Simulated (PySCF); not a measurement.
**C5H12OSi: spin–spin coupling calculation**

The run: spin–spin coupling calculation of C5H12OSi. Method and program: OLYP/6-31G indirect spin-spin coupling, non-relativistic, gas phase (PySCF 2.14.0).

The run did not end well. The geometry comes from this level: GFN2-xTB.

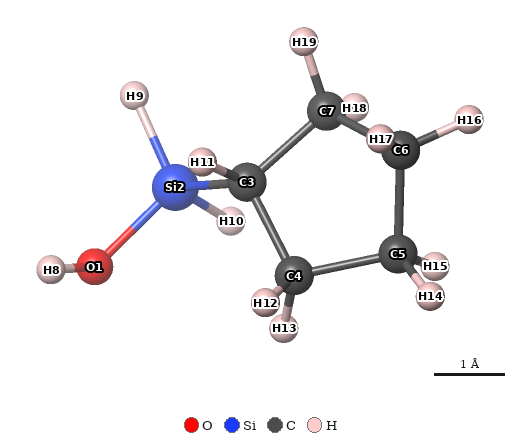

Figure 1. The structure (ball-and-stick view, seen at a tilt; atoms are numbered from 1 in the order of the input). Bond lengths as drawn: C–C 1.52 to 1.55 Å, C–H 1.09 to 1.10 Å, C–Si 1.90 Å, H–O 0.95 Å, H–Si 1.46 to 1.47 Å and O–Si 1.63 Å.

### Input file
```
{"job": {"kind": "j", "xc": "OLYP", "basis": "6-31G", "scf": {"diis": false, "max_cycle": 85}}, "charge": 0, "multiplicity": 1}
O      3.004870     1.260124     0.189340
Si     2.186824    -0.146249     0.139227
C      0.341732     0.083811     0.548288
C     -0.383129     1.085517    -0.383056
C     -1.595625     0.338584    -0.950996
C     -1.867962    -0.763120     0.068041
C     -0.461277    -1.220527     0.436681
H      2.979666     1.836572     0.947673
H      2.761527    -1.111680     1.082620
H      2.374720    -0.525026    -1.254547
H      0.234727     0.445691     1.577154
H     -0.708059     1.959527     0.184136
H      0.262768     1.442421    -1.185812
H     -2.452698     0.994726    -1.100279
H     -1.341487    -0.112911    -1.911490
H     -2.483853    -1.566874    -0.334595
H     -2.368803    -0.346806     0.944387
H     -0.063745    -1.846818    -0.364285
H     -0.429999    -1.797712     1.360050
```

The first line tells a small driver script what to run in PySCF; the rest is the geometry in Å.

Run as:
```bash
OMP_NUM_THREADS=1 python <driver script> task.json out
```

### The program's output
```
final grid: 143640 points
cycle   1  E = -562.0360223230  dE =  7.026e-01  |g| = 9.499e-01  |ddm| = 3.835e+00
cycle   2  E = -561.3795481215  dE =  6.565e-01  |g| = 1.949e+00  |ddm| = 3.526e+00
cycle   3  E = -560.4620764757  dE =  9.175e-01  |g| = 2.797e+00  |ddm| = 4.645e+00
cycle   4  E = -553.1054164285  dE =  7.357e+00  |g| = 4.321e+00  |ddm| = 1.521e+01
cycle   5  E = -537.8566640319  dE =  1.525e+01  |g| = 5.589e+00  |ddm| = 1.729e+01
cycle   6  E = -503.3285942967  dE =  3.453e+01  |g| = 8.370e+00  |ddm| = 5.644e+01
cycle   7  E = -463.6660363179  dE =  3.966e+01  |g| = 7.419e+00  |ddm| = 7.151e+01
cycle   8  E = -446.5306262243  dE =  1.714e+01  |g| = 8.440e+00  |ddm| = 7.074e+01
cycle   9  E = -407.8239398685  dE =  3.871e+01  |g| = 6.768e+00  |ddm| = 7.418e+01
cycle  10  E = -307.3459585116  dE =  1.005e+02  |g| = 8.195e+00  |ddm| = 1.023e+02
[... 65 cycles left out ...]
cycle  76  E = -312.5543277864  dE =  2.702e+01  |g| = 8.084e+00  |ddm| = 9.955e+01
cycle  77  E = -339.5730387620  dE = -2.702e+01  |g| = 5.765e+00  |ddm| = 9.955e+01
cycle  78  E = -312.5543277863  dE =  2.702e+01  |g| = 8.084e+00  |ddm| = 9.955e+01
cycle  79  E = -339.5730387619  dE = -2.702e+01  |g| = 5.765e+00  |ddm| = 9.955e+01
cycle  80  E = -312.5543277863  dE =  2.702e+01  |g| = 8.084e+00  |ddm| = 9.955e+01
cycle  81  E = -339.5730387619  dE = -2.702e+01  |g| = 5.765e+00  |ddm| = 9.955e+01
cycle  82  E = -312.5543277864  dE =  2.702e+01  |g| = 8.084e+00  |ddm| = 9.955e+01
cycle  83  E = -339.5730387619  dE = -2.702e+01  |g| = 5.765e+00  |ddm| = 9.955e+01
cycle  84  E = -312.5543277864  dE =  2.702e+01  |g| = 8.084e+00  |ddm| = 9.955e+01
cycle  85  E = -339.5730387619  dE = -2.702e+01  |g| = 5.765e+00  |ddm| = 9.955e+01
SCF not converged, last energy = -339.5730387619
```

### What the run reported

```csv
quantity,value
outcome,not converged
total energy,−339.573039 hartree
HOMO,−57.36 eV
LUMO,−54.44 eV
dipole moment,543.99 D
hardware,"1 CPU thread, shared host"
wall time,72 s
peak memory,0.48 GiB
```

### What went wrong

Some settings of this run were drawn to be unusual or wrong. The run did not converge. At least one of its steps failed, so the values that rest on that step are not results.

Hardware used: one thread of Arm Neoverse V2. The machine was shared with other jobs.
